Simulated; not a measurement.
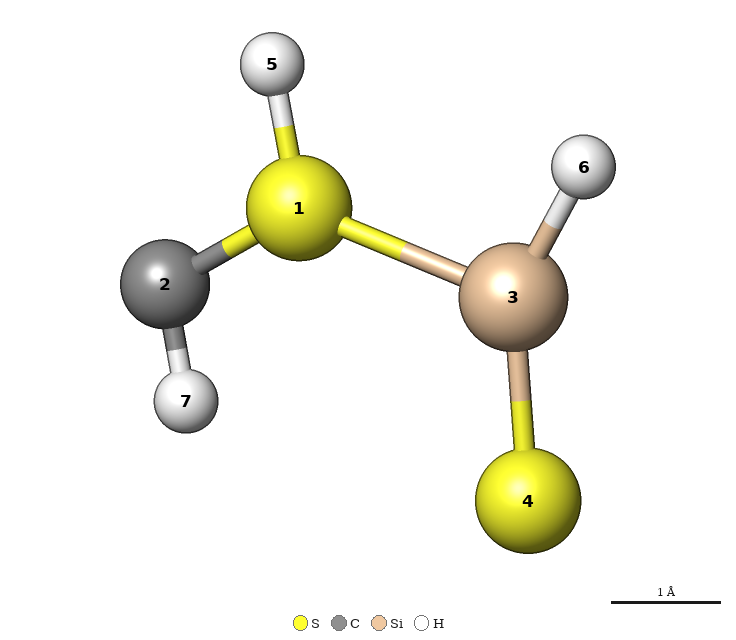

Atoms carry their numbers in the input. Charge +1, singlet. The geometry was computed by an optimisation with PBE0-D4/def2-TZVP. No frequency run is at hand to confirm it as a minimum.

Question: Describe the coordination of atom 1.

Answer: S1 has 3 neighbours (C2 at 1.63, Si3 at 2.34, H5 at 1.36 Å); the arrangement is trigonal planar.

Question: What is the geometry at C2?

Answer: C2 has 2 neighbours (S1 at 1.63, H7 at 1.10 Å); the arrangement is bent.

Question: What is the geometry at Si3?

Answer: Si3 has 3 neighbours (S1 at 2.34, S4 at 1.90, H6 at 1.48 Å); the arrangement is trigonal planar.

Question: What is the dihedral angle C2–S1–Si3–S4?

Answer: 0° in size, that is syn (eclipsed).

Cost: the PBE0-D4/def2-TZVP run behind this (7 atoms in its input) took 39 s on 2 threads of Arm Neoverse V1. The host was shared with other jobs. The program was a development build.
